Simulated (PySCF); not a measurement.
**CH$_{10}$FNSi$_{3}$: density, localisation and related maps**

```xyz
16

C    -1.7539    1.1260   -1.1494
Si   -1.2295   -0.4385   -0.1822
N    -1.2350   -0.2650    1.5378
Si    0.9538   -1.0179   -0.7226
Si    2.5954   -0.1023    0.6219
F     1.8369    0.9652    1.5891
H    -2.7599    1.4425   -0.8852
H    -1.7374    0.9573   -2.2225
H    -1.0882    1.9606   -0.9413
H    -2.2635   -1.4610   -0.4147
H    -2.1079   -0.0989    2.0126
H    -0.5104    0.2794    1.9784
H     1.2638   -0.6432   -2.1177
H     1.1545   -2.4782   -0.7343
H     3.2532   -0.9618    1.6037
H     3.6206    0.7450    0.0148
```

Geometry: GFN2-xTB.

Method: CAM-B3LYP/def2-SVPD, SCF density, gas phase (PySCF 2.14.0).

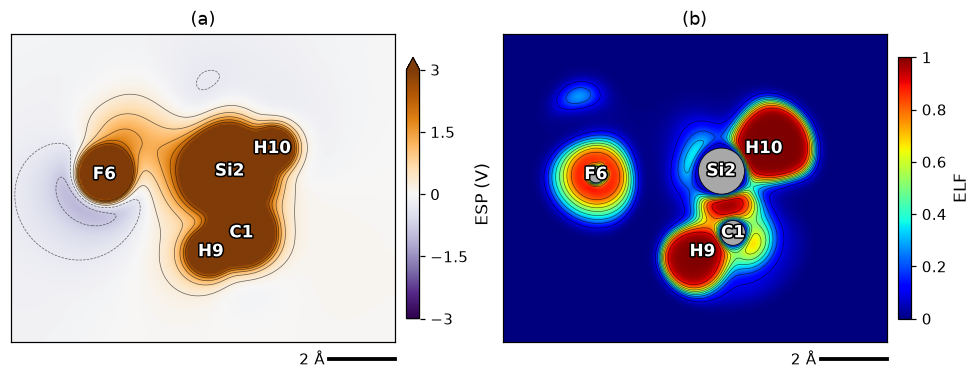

Figure 1. (a) molecular electrostatic potential; (b) ELF on the plane of atoms Si2, C1 and H9. Grey discs cover the atomic cores in the ELF map.

**Describe what can be read from this map.**

Atoms in the plane: C, Si, F and H. C–Si (1.91 Å): the ELF peaks at about 0.95 between the atoms (a shared electron pair). C–H (1.09 Å): the ELF climbs to about 1 towards the hydrogen, as it does in any bond to H (a covalent bond by its length). Si–H (1.47 Å): the ELF climbs to about 1 towards the hydrogen. The ELF also peaks beside F6, away from the bonds: lone-pair regions. In this plane, outside the dense part of the molecule, the potential is most negative (−1.0 V) near F6.

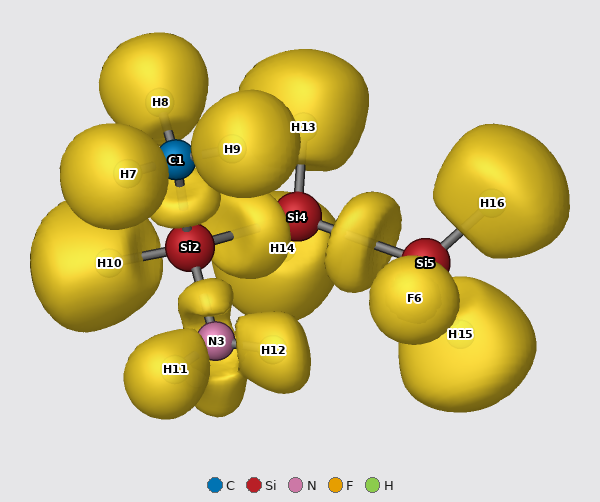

Figure 2. Isosurface of the electron localisation function at 0.8 (yellow), seen at a tilt. Only the valence region is drawn (cores and ρ < 0.01 e/Å³ removed).

**What do the ELF domains correspond to?**

The ELF exceeds this value in one region between bonded C–Si atoms (shared pairs), two regions between bonded Si–Si atoms (shared pairs), eight regions around hydrogen nuclei, one region wrapped around F (its lone pairs, merged into a ring or cap) and one joined region spread over several atoms (H, N), in which their bonds and any lone pairs are merged.


Si–F (1.63 Å): the ELF peaks at about 0.85 in the valence shell of F, 0.6 Å from its nucleus, and is about 0.45 at the midpoint. Si–N (1.73 Å): the ELF peaks at about 0.95 between the atoms (a shared but strongly polarised pair).

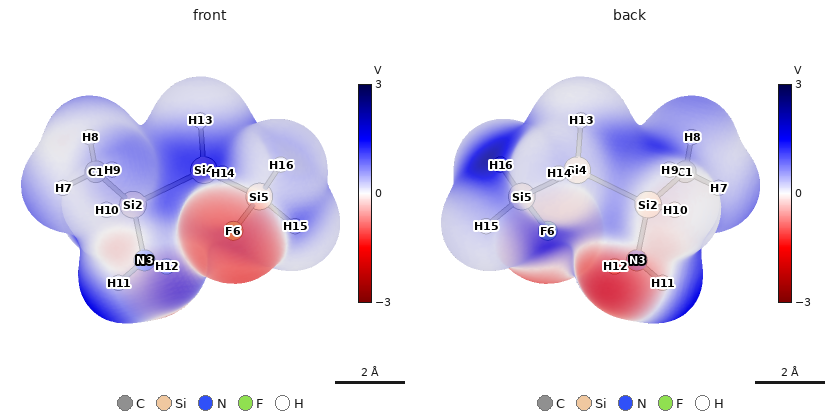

Figure 3. The molecular electrostatic potential painted on the density surface at 0.002 e/bohr³, seen from the front and from behind; red is negative and blue positive.

**Describe the electrostatic potential map.**

The most negative region (about −1.2 V, or −28 kcal/mol for a unit charge) lies over N3, the most positive (about +1.9 V, or +44 kcal/mol for a unit charge) over Si5. N3 is a likely acceptor of a hydrogen bond.

Run time: the TDDFT CAM-B3LYP/def2-SVPD run behind this (16 atoms in its input) took 95 s of wall time on one thread of Arm Neoverse N1, with a peak memory of 0.99 GiB. The host was shared with other jobs, which can slow a run.
